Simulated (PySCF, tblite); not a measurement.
# C₄H₅F: metal-cation adducts, NMR shifts

Aim: compute the metal-cation adducts, NMR shifts of C₄H₅F (`FC=C1CC1`).

Programs: tblite 0.8.0 and PySCF 2.14.0, with routines of our own; each step states its level. All values are computed. Atoms count from 0.

## 1. The system as given

10 atoms, charge 0, multiplicity 1; geometry from: start built from the parent or by distance geometry.

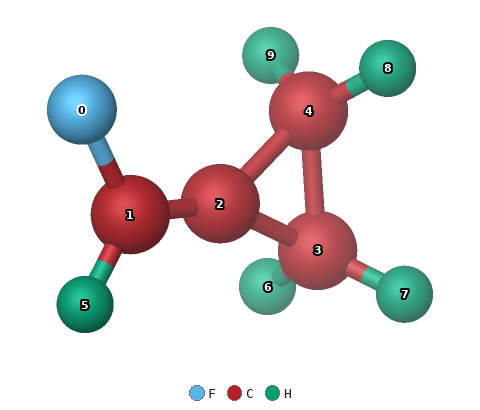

The starting geometry (fluorine blue, carbon red, hydrogen teal).

## 2. Geometry optimisation with GFN2-xTB

The job: settings as JSON, then the geometry in Å.

```
{"job": {"kind": "relax", "xc": "GFN2-xTB", "basis": "xTB"}, "charge": 0, "multiplicity": 1}
F      2.456900     0.802200     0.419300
C      1.673600    -0.238300    -0.013700
C      0.377200    -0.137400    -0.031300
C     -1.032600    -0.588900    -0.308500
C     -0.790200     0.791200     0.225400
H      2.206200    -1.149400    -0.278900
H     -1.325300    -1.395700     0.439200
H     -1.426700    -0.617600    -1.308000
H     -0.970100     1.634700    -0.469500
H     -1.151200     0.908500     1.280900
```

Run with:

```bash
$ OMP_NUM_THREADS=1 python redox_run.py task.json out
```

One launch serves the whole session: the jobs run in the order shown.

The program printed:

```text
step      E/eV     max force
  0    -428.94909    2.585
  1    -429.08871    1.928
  2    -429.17172    1.152
  3    -429.21126    0.541
  4    -429.22867    0.473
  5    -429.24286    0.412
  6    -429.25892    0.328
  7    -429.26672    0.217
  8    -429.27005    0.149
  9    -429.27184    0.139
 10    -429.27334    0.114
 11    -429.27432    0.077
 12    -429.27490    0.067
 13    -429.27531    0.054
 14    -429.27568    0.057
 15    -429.27599    0.053
 16    -429.27626    0.048
 17    -429.27651    0.049
 18    -429.27680    0.049
 19    -429.27712    0.054
 20    -429.27744    0.065
 21    -429.27769    0.056
 22    -429.27787    0.033
 23    -429.27799    0.032
 24    -429.27806    0.023
 25    -429.27810    0.018
 26    -429.27812    0.012
 27    -429.27813    0.010
 28    -429.27814    0.009
```

Step by step:

| step | energy from step 0 (eV) | largest force (eV/Å) |
| --- | --- | --- |
| 0 | 0.0000 | 2.5855 |
| 1 | -0.1396 | 1.9278 |
| 2 | -0.2226 | 1.1521 |
| 3 | -0.2622 | 0.5405 |
| 4 | -0.2796 | 0.4727 |
| 5 | -0.2938 | 0.4118 |
| 6 | -0.3098 | 0.3285 |
| 7 | -0.3176 | 0.2172 |
| 8 | -0.3210 | 0.1488 |
| 9 | -0.3227 | 0.1389 |
| 10 | -0.3243 | 0.1143 |
| 11 | -0.3252 | 0.0774 |
| 12 | -0.3258 | 0.0674 |
| 13 | -0.3262 | 0.0537 |
| 14 | -0.3266 | 0.0570 |
| 15 | -0.3269 | 0.0530 |
| 16 | -0.3272 | 0.0478 |
| 17 | -0.3274 | 0.0489 |
| 18 | -0.3277 | 0.0490 |
| 19 | -0.3280 | 0.0542 |
| 20 | -0.3284 | 0.0649 |
| 21 | -0.3286 | 0.0562 |
| 22 | -0.3288 | 0.0326 |
| 23 | -0.3289 | 0.0316 |
| 24 | -0.3290 | 0.0226 |
| 25 | -0.3290 | 0.0178 |
| 26 | -0.3290 | 0.0122 |
| 27 | -0.3290 | 0.0104 |
| 28 | -0.3290 | 0.0086 |

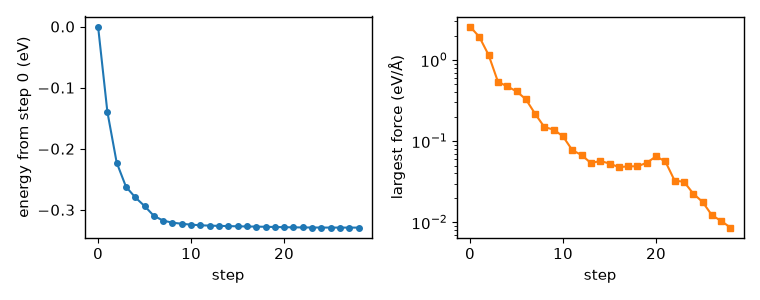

Energy and force, step by step.

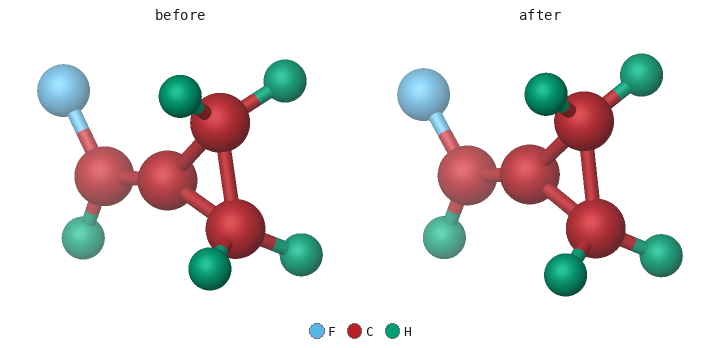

Before and after, at one scale.

Distances of close pairs at the start and the end, largest changes first:

| bond | before (Å) | after (Å) | change (Å) |
| --- | --- | --- | --- |
| C3–H6 | 1.138 | 1.081 | -0.057 |
| C2–C4 | 1.514 | 1.466 | -0.048 |
| C2–C3 | 1.506 | 1.464 | -0.042 |
| C4–H9 | 1.122 | 1.081 | -0.041 |
| C4–H8 | 1.108 | 1.081 | -0.027 |
| F0–C1 | 1.372 | 1.354 | -0.019 |
| C3–C4 | 1.499 | 1.512 | +0.013 |
| C1–H5 | 1.088 | 1.080 | -0.008 |

The end geometry stands in the next job.

## 3. Vibrational analysis with GFN2-xTB

The job: settings as JSON, then the geometry in Å.

```
{"job": {"kind": "ir", "xc": "GFN2-xTB", "basis": "xTB"}, "charge": 0, "multiplicity": 1}
F      2.484455     0.734028     0.401612
C      1.630229    -0.232867    -0.008314
C      0.337229    -0.058361    -0.009470
C     -0.990981    -0.609347    -0.286840
C     -0.825852     0.793885     0.252536
H      2.155844    -1.124445    -0.318444
H     -1.377517    -1.375185     0.370679
H     -1.287670    -0.735791    -1.318246
H     -1.010333     1.628418    -0.408543
H     -1.097637     0.988974     1.279974
```

The program printed:

```text
mode    cm-1     km/mol
  1     189.0      2.42
  2     230.7      0.67
  3     344.9      5.17
  4     526.1      9.91
  5     749.4      2.06
  6     775.1      2.57
  7     820.5      8.63
  8     917.0      2.52
  9    1034.9     57.57
 10    1040.6      0.09
 11    1042.0     16.57
 12    1074.2      7.00
 13    1084.6     51.76
 14    1126.0      0.07
 15    1182.6     36.99
 16    1278.5     60.73
 17    1420.1      0.90
 18    1447.3     10.86
 19    1895.2     22.65
 20    3067.0     19.69
 21    3070.9      3.89
 22    3072.9     12.69
 23    3078.2     29.91
 24    3088.2     36.79
ZPE 200.708  H(298)-E 216.358  G(298)-E 127.461 kJ/mol  S 298.16 J/(mol K)
```

The strongest bands and the atoms that carry them (share of the mass-weighted mode):

| cm⁻¹ | km/mol | atoms |
| --- | --- | --- |
| 1035 | 57.6 | H6 23 %, H7 23 %, C1 13 %, C4 13 % |
| 1085 | 51.8 | C3 24 %, C4 14 %, H6 12 %, H7 12 % |
| 1183 | 37.0 | H5 32 %, C3 24 %, C4 14 % |
| 1278 | 60.7 | H5 52 %, C1 22 % |
| 1895 | 22.6 | C2 64 %, C1 29 % |
| 3067 | 19.7 | H5 92 % |
| 3078 | 29.9 | H8 43 %, H9 33 %, H7 11 % |
| 3088 | 36.8 | H9 28 %, H8 27 %, H7 21 %, H6 15 % |

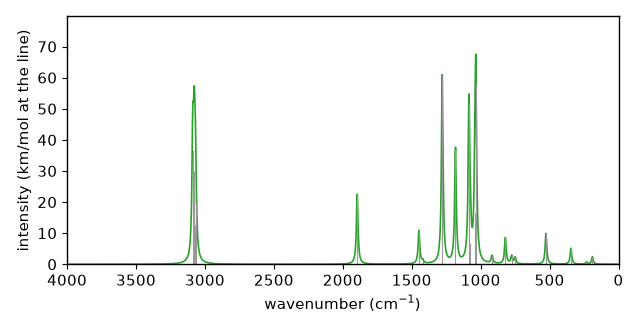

The infrared spectrum from these modes, unscaled. Lines are broadened to a width of 14 cm⁻¹ (Lorentzian).

## 4. Geometry optimisation at PBE0-D3(BJ)/def2-SVP

The job, as its differences from that of step 3:

```diff
@@ -1,2 +1,2 @@
-{"job": {"kind": "ir", "xc": "GFN2-xTB", "basis": "xTB"}, "charge": 0, "multiplicity": 1}
+{"job": {"xc": "PBE0", "basis": "def2-SVP", "d3": "d3bj", "grid": 1, "kind": "geom"}, "charge": 0, "multiplicity": 1}
 F      2.484455     0.734028     0.401612
```

The program printed:

```text
step   0  E = -254.73158296  max force = 0.019027
step   1  E = -254.73284246  max force = 0.005313
step   2  E = -254.73288352  max force = 0.000531
step   3  E = -254.73288683  max force = 0.001460
step   4  E = -254.73289506  max force = 0.000627
step   5  E = -254.73289603  max force = 0.000370
optimisation converged
```

Wall time 17 s (1 thread of Arm Neoverse V1, shared host).

Along the way:

| step | energy from step 0 (eV) | largest force component (eV/Å) |
| --- | --- | --- |
| 0 | 0.0000 | 0.9784 |
| 1 | -0.0343 | 0.2732 |
| 2 | -0.0354 | 0.0273 |
| 3 | -0.0355 | 0.0751 |
| 4 | -0.0357 | 0.0322 |
| 5 | -0.0357 | 0.0190 |

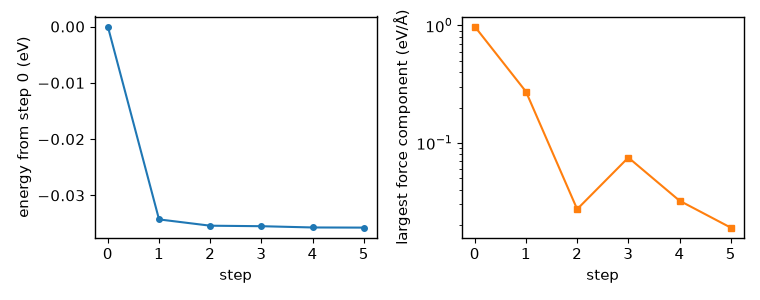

Energy and largest force along the relaxation.

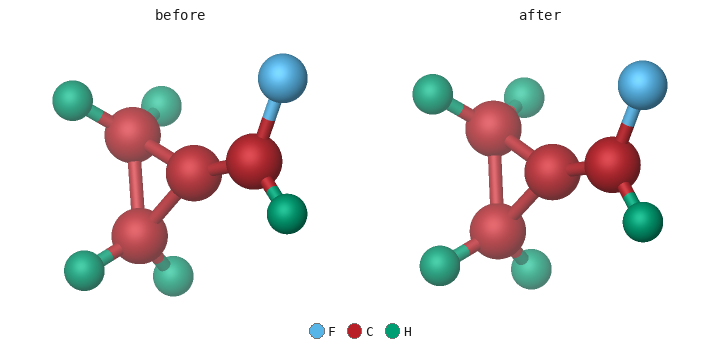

The geometry before (left) and after (right).

Distances of close pairs at the start and the end, largest changes first:

| bond | before (Å) | after (Å) | change (Å) |
| --- | --- | --- | --- |
| F0–C1 | 1.354 | 1.333 | -0.020 |
| C4–H8 | 1.081 | 1.096 | +0.015 |
| C4–H9 | 1.081 | 1.096 | +0.015 |
| C3–H7 | 1.081 | 1.096 | +0.015 |
| C3–H6 | 1.081 | 1.096 | +0.015 |
| C1–H5 | 1.080 | 1.094 | +0.014 |
| C1–C2 | 1.305 | 1.317 | +0.013 |
| C3–C4 | 1.512 | 1.523 | +0.011 |

The next job starts from the end point, and lists it.

| at the end point | value |
| --- | --- |
| point group (found at 0.08 Å tolerance) | Cs |
| rotational constants (GHz, main isotopes) | 15.924, 3.170, 2.742 |
| dipole moment (D) | 1.57 |

## 5. Single point (C₄H₅F): wB97X-D3(BJ)/def2-TZVP

Geometry: PBE0-D3(BJ)/def2-SVP.

The job: settings as JSON, then the geometry in Å.

```
{"job": {"kind": "sp", "xc": "wB97X", "basis": "def2-TZVP", "d3": "d3bj", "grid": 2}, "charge": 0, "multiplicity": 1}
F      2.528935     0.570477     0.398032
C      1.626641    -0.319284    -0.016561
C      0.332390    -0.073521    -0.011423
C     -1.019901    -0.551537    -0.294202
C     -0.770808     0.839792     0.273324
H      2.077917    -1.256762    -0.355174
H     -1.459117    -1.305548     0.368562
H     -1.341088    -0.629970    -1.338920
H     -0.918994     1.700894    -0.387811
H     -1.037149     1.025816     1.319740
```

The program printed:

```text
coarse grid: 8536 points
cycle   1  E = -255.3476302669  dE =  9.684e-01  |g| = 4.763e-01  |ddm| = 2.403e+00
cycle   2  E = -255.3584845320  dE = -1.085e-02  |g| = 4.859e-01  |ddm| = 7.325e-01
cycle   3  E = -255.3916237161  dE = -3.314e-02  |g| = 4.326e-02  |ddm| = 3.677e-01
cycle   4  E = -255.3919951851  dE = -3.715e-04  |g| = 1.598e-02  |ddm| = 5.590e-02
cycle   5  E = -255.3920472730  dE = -5.209e-05  |g| = 7.643e-03  |ddm| = 2.216e-02
cycle   6  E = -255.3920598785  dE = -1.261e-05  |g| = 1.080e-03  |ddm| = 6.438e-03
cycle   7  E = -255.3920603726  dE = -4.941e-07  |g| = 5.354e-04  |ddm| = 2.581e-03
final grid: 83296 points
cycle   8  E = -255.3828344347  dE = -4.309e-05  |g| = 4.653e-03  |ddm| = 4.309e-02
cycle   9  E = -255.3828348723  dE = -4.377e-07  |g| = 4.464e-03  |ddm| = 7.009e-03
cycle  10  E = -255.3828373976  dE = -2.525e-06  |g| = 4.470e-04  |ddm| = 3.286e-03
cycle  11  E = -255.3828374314  dE = -3.389e-08  |g| = 1.462e-04  |ddm| = 5.161e-04
cycle  12  E = -255.3828374374  dE = -5.977e-09  |g| = 2.637e-05  |ddm| = 1.738e-04
converged SCF energy = -255.3828374374
```

Wall time 6.8 s (1 thread of Arm Neoverse V1, shared host); peak memory 0.79 GiB.

## 6. Geometry optimisation with GFN2-xTB

This step treats C4H5AlF+, `FC=C1CC1.[Al+]`.

The job: settings as JSON, then the geometry in Å.

```
{"job": {"kind": "relax", "xc": "GFN2-xTB", "basis": "xTB"}, "charge": 1, "multiplicity": 1}
F      2.545200     0.564400     0.392800
C      1.615900    -0.310600    -0.039600
C      0.349800    -0.081100    -0.008200
C     -1.022400    -0.536900    -0.314800
C     -0.774000     0.836000     0.284700
H      2.066900    -1.258500    -0.364000
H     -1.458700    -1.299700     0.357600
H     -1.329600    -0.621000    -1.333900
H     -0.910000     1.694100    -0.389000
H     -1.046500     1.023100     1.325000
Al     3.965100     1.516800     1.103700
```

The program printed:

```text
step      E/eV     max force
  0    -445.39758    3.634
  1    -445.64456    1.836
  2    -445.69809    1.664
  3    -445.72394    0.315
  4    -445.73327    0.252
  5    -445.74242    0.356
  6    -445.74976    0.251
  7    -445.75673    0.178
  8    -445.77528    0.575
  9    -445.74167    1.292
 10    -445.79062    1.435
 11    -445.81096    0.580
 12    -445.84808    0.362
 13    -445.83313    1.377
 14    -445.88382    0.430
 15    -445.89571    0.334
 16    -445.93660    0.456
 17    -445.94829    0.457
 18    -445.96812    0.401
 19    -445.98422    0.287
 20    -445.99569    0.220
 21    -446.00130    0.181
 22    -446.00562    0.209
 23    -446.00915    0.197
 24    -446.01243    0.153
 25    -446.01535    0.129
 26    -446.01765    0.103
 27    -446.01905    0.073
 28    -446.01985    0.075
 29    -446.02062    0.072
 30    -446.02138    0.059
 31    -446.02203    0.069
 32    -446.02259    0.062
 33    -446.02312    0.085
 34    -446.02372    0.067
 35    -446.02441    0.080
 36    -446.02516    0.086
 37    -446.02593    0.090
 38    -446.02652    0.077
 39    -446.02686    0.047
 40    -446.02704    0.046
 41    -446.02719    0.034
 42    -446.02733    0.034
 43    -446.02746    0.035
 44    -446.02762    0.038
 45    -446.02787    0.055
 46    -446.02825    0.063
 47    -446.02871    0.067
 48    -446.02911    0.055
 49    -446.02931    0.028
 50    -446.02937    0.020
 51    -446.02941    0.014
 52    -446.02944    0.015
 53    -446.02947    0.019
 54    -446.02951    0.024
 55    -446.02955    0.018
 56    -446.02959    0.021
 57    -446.02965    0.025
 58    -446.02973    0.031
 59    -446.02983    0.038
 60    -446.02993    0.026
 61    -446.03000    0.028
 62    -446.03010    0.031
 63    -446.03029    0.060
 64    -446.03065    0.096
 65    -446.03112    0.101
 66    -446.03137    0.048
 67    -446.03145    0.028
 68    -446.03149    0.024
 69    -446.03154    0.026
 70    -446.03160    0.029
 71    -446.03164    0.019
 72    -446.03166    0.008
```

Step by step: (not every step is listed)

| step | energy from step 0 (eV) | largest force (eV/Å) |
| --- | --- | --- |
| 0 | 0.0000 | 3.6339 |
| 1 | -0.2470 | 1.8364 |
| 2 | -0.3005 | 1.6640 |
| 3 | -0.3264 | 0.3148 |
| 4 | -0.3357 | 0.2517 |
| 5 | -0.3448 | 0.3565 |
| 6 | -0.3522 | 0.2509 |
| 7 | -0.3591 | 0.1781 |
| 8 | -0.3777 | 0.5745 |
| 13 | -0.4355 | 1.3766 |
| 18 | -0.5705 | 0.4007 |
| 23 | -0.6116 | 0.1966 |
| 28 | -0.6223 | 0.0747 |
| 33 | -0.6255 | 0.0851 |
| 38 | -0.6289 | 0.0775 |
| 43 | -0.6299 | 0.0347 |
| 48 | -0.6315 | 0.0547 |
| 53 | -0.6319 | 0.0187 |
| 58 | -0.6321 | 0.0308 |
| 63 | -0.6327 | 0.0598 |
| 67 | -0.6339 | 0.0280 |
| 68 | -0.6339 | 0.0235 |
| 69 | -0.6340 | 0.0260 |
| 70 | -0.6340 | 0.0287 |
| 71 | -0.6341 | 0.0193 |
| 72 | -0.6341 | 0.0079 |

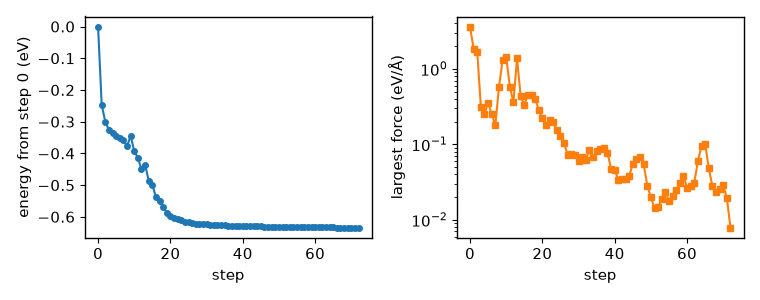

Energy and largest force along the relaxation.

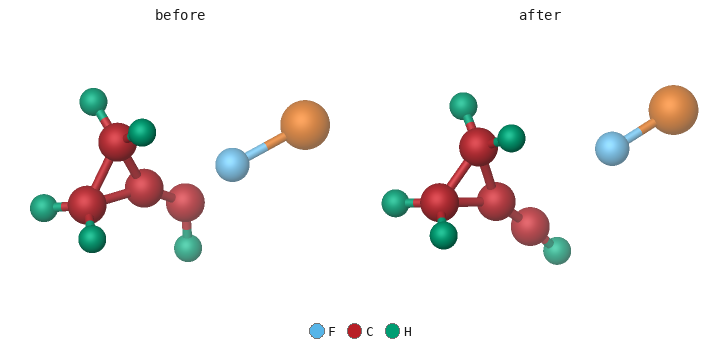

The geometry before (left) and after (right).

Close pairs (by a distance rule), those that changed most:

| bond | before (Å) | after (Å) | change (Å) |
| --- | --- | --- | --- |
| F0–C1 | 1.348 | 2.464 | +1.116 |
| F0–Al10 | 1.852 | 1.652 | -0.200 |
| C3–C4 | 1.519 | 1.459 | -0.059 |
| C1–C2 | 1.287 | 1.232 | -0.055 |
| C2–C3 | 1.478 | 1.527 | +0.049 |
| C1–H5 | 1.099 | 1.057 | -0.042 |
| C2–C4 | 1.480 | 1.521 | +0.042 |
| C3–H6 | 1.107 | 1.082 | -0.024 |

The next job starts from the end point, and lists it.

## 7. Harmonic vibrations with GFN2-xTB

The job: settings as JSON, then the geometry in Å.

```
{"job": {"kind": "ir", "xc": "GFN2-xTB", "basis": "xTB"}, "charge": 1, "multiplicity": 1}
F      2.817695     0.954378     0.670209
C      1.364713    -0.815264    -0.240331
C      0.227899    -0.351930    -0.139160
C     -1.284880    -0.475086    -0.304988
C     -0.736816     0.757977     0.250826
H      2.307522    -1.276890    -0.359944
H     -1.733737    -1.214086     0.345726
H     -1.610212    -0.510474    -1.336484
H     -0.658874     1.642964    -0.366913
H     -0.784170     0.941447     1.316098
Al     4.092520     1.873416     1.179188
```

The program printed:

```text
mode    cm-1     km/mol
  1      45.8      1.92
  2      49.1      2.43
  3      77.0      7.14
  4      78.3      8.72
  5     100.7      1.26
  6     306.5      0.77
  7     307.4      5.49
  8     604.4     12.34
  9     636.1     42.08
 10     724.6      4.50
 11     755.2      3.60
 12     774.8     11.86
 13     777.6     41.84
 14     894.4      0.32
 15     929.2      0.72
 16    1041.5     76.58
 17    1044.0      3.34
 18    1114.0      0.09
 19    1228.0     42.57
 20    1364.6     14.58
 21    1428.2     19.32
 22    2002.2    311.01
 23    3060.1     66.21
 24    3066.0      2.48
 25    3077.8      0.27
 26    3094.0      4.66
 27    3300.9    109.90
ZPE 190.700  H(298)-E 215.525  G(298)-E 103.283 kJ/mol  S 376.46 J/(mol K)
```

Which atoms move in the most intense modes:

| cm⁻¹ | km/mol | atoms |
| --- | --- | --- |
| 636 | 42.1 | H5 82 %, C1 14 % |
| 778 | 41.8 | C1 27 %, C4 24 %, C2 19 %, C3 19 % |
| 1042 | 76.6 | H6 25 %, H7 24 %, H9 18 %, H8 18 % |
| 1228 | 42.6 | C4 27 %, C3 27 %, H7 10 %, H6 10 % |
| 1428 | 19.3 | C4 18 %, C3 18 %, H8 16 %, H9 16 % |
| 2002 | 311.0 | C2 57 %, C1 33 % |
| 3060 | 66.2 | H7 30 %, H6 30 %, H8 19 %, H9 18 % |
| 3301 | 109.9 | H5 88 %, C1 12 % |

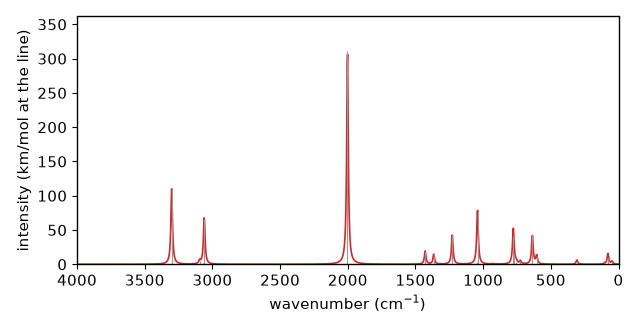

The infrared spectrum from these modes, unscaled. Lines are broadened to a width of 14 cm⁻¹ (Lorentzian).

## 8. Relaxing the molecule at PBE0-D3(BJ)/def2-SVP

This step treats C4H5AlF+, `FC=C1CC1.[Al+]`.

The job, as its differences from that of step 7:

```diff
@@ -1,2 +1,2 @@
-{"job": {"kind": "ir", "xc": "GFN2-xTB", "basis": "xTB"}, "charge": 1, "multiplicity": 1}
+{"job": {"xc": "PBE0", "basis": "def2-SVP", "d3": "d3bj", "grid": 1, "kind": "geom"}, "charge": 1, "multiplicity": 1}
 F      2.817695     0.954378     0.670209
```

The program printed:

```text
step   0  E = -496.69464478  max force = 0.030206
step   1  E = -496.70293349  max force = 0.015529
step   2  E = -496.70779737  max force = 0.037511
step   3  E = -496.61652157  max force = 0.285991
step   4  E = -496.71121613  max force = 0.043910
step   5  E = -496.71216415  max force = 0.040901
step   6  E = -496.71789665  max force = 0.017699
step   7  E = -496.71683826  max force = 0.029850
step   8  E = -496.71954282  max force = 0.003762
step   9  E = -496.71938507  max force = 0.012592
step  10  E = -496.71983556  max force = 0.003810
step  11  E = -496.71975159  max force = 0.003606
step  12  E = -496.71992750  max force = 0.001993
step  13  E = -496.71991037  max force = 0.003930
step  14  E = -496.71996196  max force = 0.000522
step  15  E = -496.71996891  max force = 0.000495
step  16  E = -496.71997266  max force = 0.000599
step  17  E = -496.71997635  max force = 0.000474
step  18  E = -496.71998095  max force = 0.000292
optimisation converged
```

Wall time 91 s (1 thread of Arm Neoverse V1, shared host).

The steps of the relaxation: (the energy doesn't fall at every step)

| step | energy from step 0 (eV) | largest force component (eV/Å) |
| --- | --- | --- |
| 0 | 0.0000 | 1.5533 |
| 1 | -0.2255 | 0.7985 |
| 2 | -0.3579 | 1.9289 |
| 3 | 2.1258 | 14.7063 |
| 4 | -0.4509 | 2.2579 |
| 5 | -0.4767 | 2.1032 |
| 6 | -0.6327 | 0.9101 |
| 7 | -0.6039 | 1.5349 |
| 8 | -0.6775 | 0.1934 |
| 9 | -0.6732 | 0.6475 |
| 10 | -0.6855 | 0.1959 |
| 11 | -0.6832 | 0.1854 |
| 12 | -0.6880 | 0.1025 |
| 13 | -0.6875 | 0.2021 |
| 14 | -0.6889 | 0.0268 |
| 15 | -0.6891 | 0.0255 |
| 16 | -0.6892 | 0.0308 |
| 17 | -0.6893 | 0.0244 |
| 18 | -0.6894 | 0.0150 |

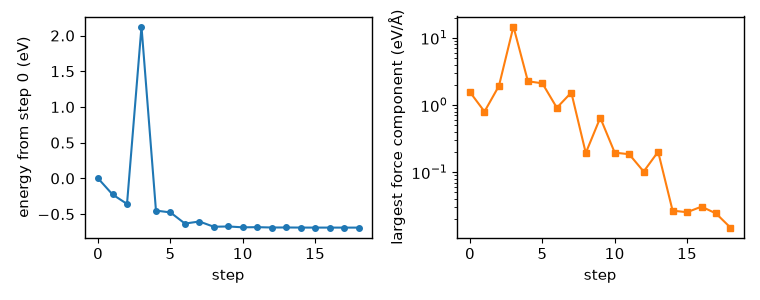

Energy and force, step by step.

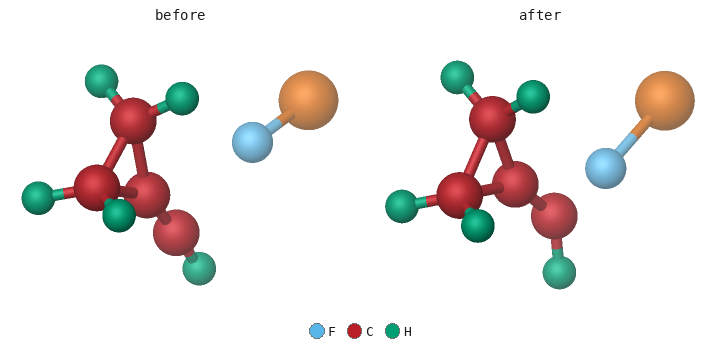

Before and after, at one scale.

Close pairs (by a distance rule), those that changed most:

| bond | before (Å) | after (Å) | change (Å) |
| --- | --- | --- | --- |
| F0–C1 | 2.464 | 1.475 | -0.989 |
| F0–Al10 | 1.652 | 1.952 | +0.300 |
| C1–C2 | 1.232 | 1.299 | +0.067 |
| C2–C3 | 1.527 | 1.470 | -0.056 |
| C2–C4 | 1.521 | 1.467 | -0.054 |
| C3–C4 | 1.459 | 1.507 | +0.048 |
| C1–H5 | 1.057 | 1.087 | +0.030 |
| C4–H9 | 1.082 | 1.095 | +0.013 |

The final coordinates are the input of the step that follows.

| at the end point | value |
| --- | --- |
| point group (found at 0.08 Å tolerance) | C1 |
| rotational constants (GHz, main isotopes) | 9.916, 1.195, 1.083 |

(Part 1 of 4 ends here.)
